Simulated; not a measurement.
# MnB: magnetic states

Aim, for MnB: find which magnetic order is lowest.

Computed with an electronic-structure code (DFT PBE, scalar-relativistic, plane waves, PAW for the base; runs at other levels say so in their headings and inputs, unless a step's input says otherwise).

### 1 The starting structure

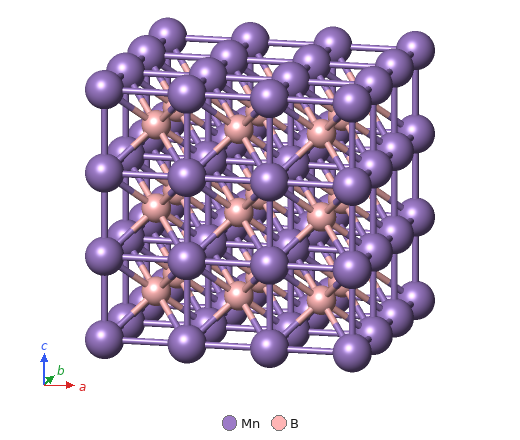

The starting structure, seen slightly off an axis (manganese light purple, boron pink). 3×3×3 cells are drawn. Atoms on the faces are drawn again on the opposite ones.

Coordinates:

```
CELL_PARAMETERS angstrom
2.52823 0.00000 0.00000
0.00000 2.52823 0.00000
0.00000 0.00000 2.52823
ATOMIC_POSITIONS crystal
Mn 0.00000 0.00000 0.00000
B 0.50000 0.50000 0.50000
```

It is the result of an earlier relaxation at this level (volume 8.08 Å³/atom; gap on the mesh: none (metal), site moments up to 1.0 μB).

This is a hypothetical structure, made by putting the elements on a prototype's sites.

### 2 Magnetic start with r2SCAN: no spin polarisation

Input file input.yaml:

```yaml
crystal:
  lattice:
    - [2.528231223, 0.0, 0.0]
    - [0.0, 2.528231223, 0.0]
    - [0.0, 0.0, 2.528231223]
  atoms:
    - { symbol: Mn, position: [0.0, 0.0, 0.0] }
    - { symbol: B, position: [0.5, 0.5, 0.5] }
basis:
  ecutwfc: 500
kpoints:
  mp_grid: { grid: [16, 16, 16] }
hamiltonian:
  xc: r2scan
scf:
  occupations: { method: gaussian, width: 0.1 }
  lower_state_search: "off"
output:
  forces: true
  stress: true
  eigenvalues: true
```

Run with:

```sh
$ dft run input.yaml --threads 1 --pin off --max-ram 2560MiB --backend cpu --events-out ev --progress --plain --runs-dir out
```

The program printed, cut to the lines that bear on the results:

```text
Warning: RAYON_NUM_THREADS=1 ignored (pool sized by the plan → 1); use --threads N
[...]
Pseudopotentials: kind: paw
Pseudopotential: Mn, paw, valence charge 15, recommended cutoff 500 eV (meta_gga), Mn.paw
Pseudopotential: B, paw, valence charge 3, recommended cutoff 500 eV (meta_gga), B.paw
Functional definition: r2SCAN
[...]
Crystal: 2 atoms, lattice volume = 16.160 Å³
Basis set: ecut = 500 eV, 437 PW (Γ), exchange–correlation on 80×80×80 points (64 copies of the dense FFT grid, shifted against one another)
Bands: 13, of which v1, the nominal top of the filled ones, is band 9 counted from 1 (8 counted from 0)
Symmetry: 48 space group operations
Space group: Pm-3m (ITA 221), of the structure as read, at distance tolerance 2.5e-5 Å
k-points: 165 of 4096
[...]
SCF iter   1: F=-4060.002598 eV  HF=-4060.033904 eV  |F-HF|=3.13e-2  |Δ(HF+E_count)|=         —  Δρ=2.49e-2  dr2=1.20e-1  dr2_τ=1.46e-1  ethr=1.77e-3  ⟨swp⟩=4.2  Hψ=10419  notcnv=0
[...]
SCF iter   7: F=-4060.074982 eV  HF=-4060.074982 eV  |F-HF|=8.01e-9  |Δ(HF+E_count)|=   1.45e-7  Δρ=1.29e-5  dr2=8.97e-9  dr2_τ=6.39e-10  ethr=5.56e-10  ⟨swp⟩=6.3  Hψ=10577  notcnv=0
[...]
SCF converged after 7 iterations
Free energy (F): -4060.074982 eV
[...]
E sigma→0 (E₀):  -4060.067631 eV
Entropy (-TS):   -0.014702 eV (-7.351 meV/atom)
Fermi energy:    18.428964 eV
[...]
--- Forces (eV/Å), atoms counted from 1 ---
  atom   1  Mn     0.00000000    -0.00000000     0.00000000
  atom   2  B      0.00000000    -0.00000000     0.00000000
[...]
--- Stress (GPa, compression-positive) ---
      -10.233641       0.000000       0.000000
       -0.000000     -10.233641       0.000000
        0.000000       0.000000     -10.233641
  P = ⅓ Tr σ = -10.2336 GPa (-102.336 kbar)
--- Band table (eV; the first three rows and the last of 165) ---
  k-point 0: bands = ["-63.7434", "-31.0494", "-31.0494", "-31.0494", "4.5897", "15.0773", "15.0773", "19.2446", "19.2446", "19.2446", "22.7070", "22.7070", "22.7070"]
[...]
```

It took 9 s on 1 thread of Intel Xeon at 2.50GHz (Skylake/Cascade Lake), shared host; peak memory 0.39 GiB.

This run gives -2030.0338 eV/atom at zero smearing, pressure -10.23 GPa and no gap on the mesh.

### 3 Start: ferromagnetic, with r2SCAN

input.yaml: that of step 2 with these lines changed.

```diff
@@ -6,3 +6,3 @@
   atoms:
-    - { symbol: Mn, position: [0.0, 0.0, 0.0] }
+    - { symbol: Mn, position: [0.0, 0.0, 0.0], spin: 4.0 }
     - { symbol: B, position: [0.5, 0.5, 0.5] }
@@ -21 +21,4 @@
   eigenvalues: true
+  populations: true
+magnetization:
+  spin_polarized: true
```

Run with:

```sh
$ dft run input.yaml --threads 1 --pin off --max-ram 2560MiB --backend cpu --events-out ev --progress --plain --runs-dir out
```

The program printed:

```text
Warning: RAYON_NUM_THREADS=1 ignored (pool sized by the plan → 1); use --threads N
Engine: dft, x86_64-unknown-linux-gnu
[... 4 set-up lines as earlier in the session ...]
  parameter k0 = 0.174
  parameter k1 = 0.065
  parameter a1 = 4.9479
  exchange = r2scan_x(k0 = k0, k1 = k1, a1 = a1)
  correlation = r2scan_c
Crystal: 2 atoms, lattice volume = 16.160 Å³
Basis set: ecut = 500 eV, 437 PW (Γ), exchange–correlation on 80×80×80 points (64 copies of the dense FFT grid, shifted against one another)
Bands: 15, of which v1, the nominal top of the filled ones, is band 9 counted from 1 (8 counted from 0)
[... 2 set-up lines as earlier in the session ...]
Magnetic group: BNS 221.92 (UNI 1594), of the structure as read, at distance tolerance 2.5e-5 Å
k-points: 165 of 4096
Non-local potential: Mn, projectors of the file, l = 0: 3, l = 1: 2, l = 2: 3, l = 3: 1
Non-local potential: B, projectors of the file, l = 0: 2, l = 1: 2, l = 2: 1
PAW form: soft (Blöchl's): semilocal exchange-correlation on the pseudo side does not see the compensation charge
PAW frozen core: Mn, regenerated for the run's functional (the file was generated under x = pbe(κ = 0.804, μ = 0.2195149727645171), c = pbe(β = 0.06672455060314922))
PAW frozen core: B, regenerated for the run's functional (the file was generated under x = pbe(κ = 0.804, μ = 0.2195149727645171), c = pbe(β = 0.06672455060314922))
PAW one-centre angular grid: Mn, 590 points (default); XC on 160 Gauss nodes
PAW one-centre angular grid: B, 302 points (default); XC on 160 Gauss nodes
Initial density: superposition of atomic densities (chi_scale 0.1, normalization cell)
Starting moments: Σ|m| = 4 μB on 1 of 2 sites
Initial wavefunctions: pseudopotential atomic-orbital guess
Functional: x = r2scan, c = r2scan; τ floored in thin density (d = 2e-4 eV/Å³)
iter 1 solved again at ethr=2.86e-3 eV; its pass at ethr=3.10e-3 eV (dr2=5.14e-1 eV) is discarded
SCF iter   1: F=-4059.447141 eV  HF=-4059.357574 eV  |F-HF|=8.96e-2  |Δ(HF+E_count)|=         —  Δρ=1.19e-1 (↑1.19e-1 ↓7.10e-2)  dr2=5.14e-1  dr2_τ=6.15e-2  dr2_m=1.29e0  M=2.578 μB ∫|m|=2.854 μB  β_m=0.84  ethr=2.86e-3  ⟨swp⟩=1.0  Hψ=31446  notcnv=0
Mixer restart at iter 1: flushing history
preconditioner: auto → none  [metal: Δε(μ)=0.005 eV  Ē_g=12.491 eV  σ=0.100 eV  W_gap=0.03  n_scr=6 (ndim 8)  ℏωp=29.2 eV  f_vac=0.000  D(μ)=2.57/eV (n_scr^D=32)  sad-step TF]
spin-set hold released at iteration 1 (the charge has settled, or the pull on large starting moments outlasts its swing): the magnetisation degrees of freedom join the quasi-Newton model from the next iteration; the mixer history was flushed
SCF iter   2: F=-4060.029484 eV  HF=-4059.614656 eV  |F-HF|=4.15e-1  |Δ(HF+E_count)|=   2.57e-1  Δρ=5.24e-2 (↑5.24e-2 ↓3.73e-2)  dr2=7.50e-2  dr2_τ=6.02e-3  dr2_m=2.86e-1  M=2.098 μB ∫|m|=2.556 μB  β_m=1.20  ethr=2.86e-3  ⟨swp⟩=2.6  Hψ=10309  notcnv=0  κ⁻¹=1.0e0(r=1)
SCF iter   3: F=-4060.209407 eV  HF=-4059.703610 eV  |F-HF|=5.06e-1  |Δ(HF+E_count)|=   8.90e-2  Δρ=6.59e-3 (↑6.59e-3 ↓5.80e-3)  dr2=7.91e-3  dr2_τ=3.10e-4  dr2_m=2.10e-3  M=1.809 μB ∫|m|=2.315 μB  β_m=1.20  ethr=4.17e-4  ⟨swp⟩=2.0  Hψ=12898  notcnv=0  defer=208  κ⁻¹=5.4e-2(r=2)
SCF iter   4: F=-4060.249421 eV  HF=-4059.949874 eV  |F-HF|=3.00e-1  |Δ(HF+E_count)|=   2.46e-1  Δρ=8.04e-3 (↑7.69e-3 ↓8.04e-3)  dr2=3.72e-3  dr2_τ=1.33e-4  dr2_m=7.23e-3  M=1.776 μB ∫|m|=2.229 μB  β_m=1.20  ethr=4.39e-5  ⟨swp⟩=2.0  Hψ=10983  notcnv=0  defer=253  κ⁻¹=3.3e-3(r=3)
SCF iter   5: F=-4060.284479 eV  HF=-4060.106341 eV  |F-HF|=1.78e-1  |Δ(HF+E_count)|=   1.56e-1  Δρ=7.06e-3 (↑7.06e-3 ↓6.72e-3)  dr2=1.69e-3  dr2_τ=8.27e-5  dr2_m=6.22e-3  M=1.715 μB ∫|m|=2.120 μB  β_m=1.20  ethr=2.07e-5  ⟨swp⟩=2.0  Hψ=10668  notcnv=0  defer=263  κ⁻¹=5.1e-4(r=4)
SCF iter   6: F=-4060.321047 eV  HF=-4060.298018 eV  |F-HF|=2.30e-2  |Δ(HF+E_count)|=   1.92e-1  Δρ=3.18e-3 (↑3.18e-3 ↓2.06e-3)  dr2=8.15e-4  dr2_τ=4.17e-5  dr2_m=8.33e-4  M=1.611 μB ∫|m|=1.906 μB  β_m=1.20  ethr=9.38e-6  ⟨swp⟩=2.4  Hψ=11717  notcnv=0  defer=283  κ⁻¹=1.2e-4(r=5)
SCF iter   7: F=-4060.321707 eV  HF=-4060.307621 eV  |F-HF|=1.41e-2  |Δ(HF+E_count)|=   9.60e-3  Δρ=2.01e-3 (↑2.01e-3 ↓1.74e-3)  dr2=1.83e-5  dr2_τ=4.77e-6  dr2_m=5.07e-4  M=1.617 μB ∫|m|=1.907 μB  β_m=1.20  ethr=4.53e-6  ⟨swp⟩=2.0  Hψ=10171  notcnv=0  defer=304  κ⁻¹=3.7e-5(r=6)
SCF iter   8: F=-4060.323083 eV  HF=-4060.316095 eV  |F-HF|=6.99e-3  |Δ(HF+E_count)|=   8.47e-3  Δρ=1.86e-3 (↑1.86e-3 ↓1.41e-3)  dr2=3.37e-5  dr2_τ=3.17e-6  dr2_m=3.84e-4  M=1.605 μB ∫|m|=1.886 μB  β_m=1.20  ethr=1.02e-7  ⟨swp⟩=2.8  Hψ=8419  notcnv=0  defer=305  κ⁻¹=2.5e-6(r=7)
SCF iter   9: F=-4060.323057 eV  HF=-4060.315961 eV  |F-HF|=7.10e-3  |Δ(HF+E_count)|=   1.34e-4  Δρ=1.88e-3 (↑1.88e-3 ↓1.43e-3)  dr2=3.44e-5  dr2_τ=3.26e-6  dr2_m=3.93e-4  M=1.605 μB ∫|m|=1.887 μB  β_m=1.20  ethr=1.02e-7  ⟨swp⟩=1.0  Hψ=4570  notcnv=0  defer=307  κ⁻¹=1.4e-9(r=8)
SCF iter  10: F=-4060.324344 eV  HF=-4060.322866 eV  |F-HF|=1.48e-3  |Δ(HF+E_count)|=   6.91e-3  Δρ=1.31e-3 (↑1.31e-3 ↓9.23e-4)  dr2=2.44e-5  dr2_τ=2.09e-6  dr2_m=1.78e-4  M=1.585 μB ∫|m|=1.856 μB  β_m=1.20  ethr=1.02e-7  ⟨swp⟩=3.1  Hψ=9777  notcnv=0  defer=307  κ⁻¹=9.0e-10(r=8)
SCF iter  11: F=-4060.324770 eV  HF=-4060.324654 eV  |F-HF|=1.16e-4  |Δ(HF+E_count)|=   1.79e-3  Δρ=6.74e-4 (↑6.74e-4 ↓4.65e-4)  dr2=1.07e-5  dr2_τ=5.82e-7  dr2_m=4.31e-5  M=1.567 μB ∫|m|=1.833 μB  β_m=1.20  ethr=1.02e-7  ⟨swp⟩=2.5  Hψ=7803  notcnv=0  defer=307  κ⁻¹=2.3e-8(r=8)
SCF iter  12: F=-4060.324824 eV  HF=-4060.324792 eV  |F-HF|=3.22e-5  |Δ(HF+E_count)|=   1.38e-4  Δρ=1.12e-4 (↑7.44e-5 ↓1.12e-4)  dr2=1.22e-6  dr2_τ=1.87e-8  dr2_m=2.08e-7  M=1.555 μB ∫|m|=1.817 μB  β_m=1.20  ethr=5.92e-8  ⟨swp⟩=2.3  Hψ=7657  notcnv=0  defer=308  κ⁻¹=2.5e-8(r=8)
SCF iter  13: F=-4060.324828 eV  HF=-4060.324820 eV  |F-HF|=7.66e-6  |Δ(HF+E_count)|=   2.85e-5  Δρ=6.52e-5 (↑6.52e-5 ↓4.08e-5)  dr2=3.10e-7  dr2_τ=7.13e-9  dr2_m=1.67e-7  M=1.559 μB ∫|m|=1.822 μB  β_m=1.20  ethr=6.76e-9  ⟨swp⟩=2.6  Hψ=7806  notcnv=0  defer=308  κ⁻¹=2.7e-8(r=8)
SCF iter  14: F=-4060.324829 eV  HF=-4060.324829 eV  |F-HF|=7.03e-7  |Δ(HF+E_count)|=   8.54e-6  Δρ=9.97e-5 (↑9.97e-5 ↓8.28e-5)  dr2=8.19e-8  dr2_τ=1.96e-8  dr2_m=1.19e-6  M=1.558 μB ∫|m|=1.821 μB  β_m=1.20  ethr=5.56e-10  ⟨swp⟩=8.4  Hψ=24144  notcnv=0  κ⁻¹=1.5e-7(r=8)
SCF iter  15: F=-4060.324830 eV  HF=-4060.324830 eV  |F-HF|=1.94e-7  |Δ(HF+E_count)|=   1.02e-6  Δρ=5.27e-6 (↑2.76e-6 ↓5.27e-6)  dr2=1.45e-9  dr2_τ=8.91e-11  dr2_m=1.75e-9  M=1.558 μB ∫|m|=1.820 μB  β_m=1.20  ethr=4.55e-10  ⟨swp⟩=4.6  Hψ=18350  notcnv=0  κ⁻¹=1.8e-6(r=8)
iter 16 did not close the SCF: its close was put off for a magnetic moment that had not settled (scf_convergence_deferred on its scf_iter line)
SCF iter  16: F=-4060.324830 eV  HF=-4060.324830 eV  |F-HF|=4.22e-8  |Δ(HF+E_count)|=   1.91e-7  Δρ=1.26e-5 (↑1.26e-5 ↓7.73e-6)  dr2=6.07e-9  dr2_τ=3.11e-10  dr2_m=1.35e-8  M=1.557 μB ∫|m|=1.820 μB  β_m=1.20  ethr=8.06e-12  ⟨swp⟩=4.9  Hψ=18979  notcnv=0  κ⁻¹=1.6e-6(r=8)
SCF iter  17: F=-4060.324830 eV  HF=-4060.324830 eV  |F-HF|=1.04e-8  |Δ(HF+E_count)|=   3.55e-8  Δρ=2.48e-6 (↑2.48e-6 ↓1.34e-6)  dr2=8.89e-10  dr2_τ=1.58e-11  dr2_m=1.69e-10  M=1.557 μB ∫|m|=1.820 μB  ethr=8.06e-12  ⟨swp⟩=1.8  Hψ=14122  notcnv=0
SCF 1 converged in 17 iterations: F = -4060.324830 eV  dr2 = 8.89e-10
this state was not tested for a lower state beside it, because the mixer in use, unlike msr1, does not test its closes by its own steps (another_mixer; see scf.mixing.algorithm and scf.lower_state_search)
SCF converged after 17 iterations
Magnetization: 1.5573 μB (9.7786 up, 8.2214 down)
Absolute magnetization: 1.8198 μB (∫|ρ↑−ρ↓|, with the PAW one-centre terms)
Spin contamination: 0.0440 ħ² per cell (⟨S²⟩ above its minimum at these occupations)
Per-site moments (μB) at R_I (Å): [(1.5548861129133347, 0.9031738921255877), (-0.11169469031457012, 0.9031738921255877)]
Free energy (F): -4060.324830 eV
Harris-Foulkes:  -4060.324830 eV  (|F-HF|=1.04e-8)
Internal energy: -4060.318915 eV  (E = F + TS)
E sigma→0 (E₀):  -4060.321873 eV
Entropy (-TS):   -0.005915 eV (-2.957 meV/atom)
Fermi energy:    18.700962 eV
--- Per-component energies (eV) ---
  E_band       = -169.643475
  E_kinetic    = 359.142764
  E_local      = -1811.908344  (includes V_loc(G=0)·N_el)
  E_nonlocal   = 250.859733
  E_hartree    = 770.397745
  E_xc         = -143.572109
  E_vxc        = -206.992252  (∫ρ·V_xc dr)
  E_paw        = -1388.687958  (= ΣΔE_a)
  E_vpaw       = -315.010902  (= ΣTr[D̂ρ^β])
  E_aug_tail   = -0.000005  (compensation charges beyond the density's cutoff)
  E_vtau       = 13.471571  (kinetic-family band-sum trace: ∫τ·v_τ [+ j·A + Jᵃ·Aᵃ] dr)
  E_ewald      = -2096.249256
  E_core_change = -0.301485  (= ΣΔE_core)
  E_smearing   = -0.005915  (= −TS)
  E_closure    = -0.000000  (closes the sum)
  Σ components = -4060.324830   (vs F -4060.324830, Δ=0.00e0)
--- Forces (eV/Å), atoms counted from 1 ---
  atom   1  Mn    -0.00000000     0.00000000    -0.00000000
  atom   2  B      0.00000000    -0.00000000     0.00000000
  max |Σ_I F_I| component: 4.60e-31 eV/Å
--- Stress (GPa, compression-positive) ---
        1.088920       0.000000      -0.000000
       -0.000000       1.088920       0.000000
        0.000000       0.000000       1.088920
  P = ⅓ Tr σ = 1.0889 GPa (10.889 kbar)
--- Band table (eV; the first three rows and the last of 330) ---
  k-point 0 ↑: bands = ["-64.6491", "-31.9684", "-31.9684", "-31.9684", "4.6412", "14.6986", "14.6986", "18.0674", "18.0674", "18.0674", "22.7665", "22.7665", "22.7665", "34.5730", "34.5730"]
  k-point 1 ↑: bands = ["-64.6475", "-31.9829", "-31.9671", "-31.9671", "4.7347", "14.6845", "14.7268", "17.9309", "17.9309", "18.0738", "22.4928", "22.9639", "22.9639", "34.5150", "34.8869"]
  k-point 2 ↑: bands = ["-64.6427", "-32.0240", "-31.9632", "-31.9632", "5.0119", "14.6100", "14.8083", "17.5855", "17.5855", "18.0920", "21.8284", "23.4911", "23.4911", "34.3444", "35.5107"]
  k-point 164 ↓: bands = ["-62.1917", "-29.9435", "-29.9435", "-29.9435", "12.5824", "12.5824", "12.5824", "18.4060", "21.3504", "21.3504", "26.2570", "26.2570", "26.2570", "26.3011", "26.3011"]
--- Löwdin populations: 2 sites ---
  site symbol       q [e]    m [muB]
     0     Mn     14.3819     1.7227
     1      B      3.5395    -0.1725
  spilling = 0.004365 (of n_electrons = 18.000000)
```

It took 46 s on 1 thread of Intel Xeon at 2.50GHz (Skylake/Cascade Lake), shared host; peak memory 0.43 GiB.

Result: -2030.1609 eV/atom at zero smearing, pressure 1.09 GPa and no gap on the mesh. Site moments in spheres: Mn +1.55, B -0.11 μB; cell moment 1.56 μB. The log warns that the state wasn't tested for a lower one.

(Continued in part 2 of 2.)
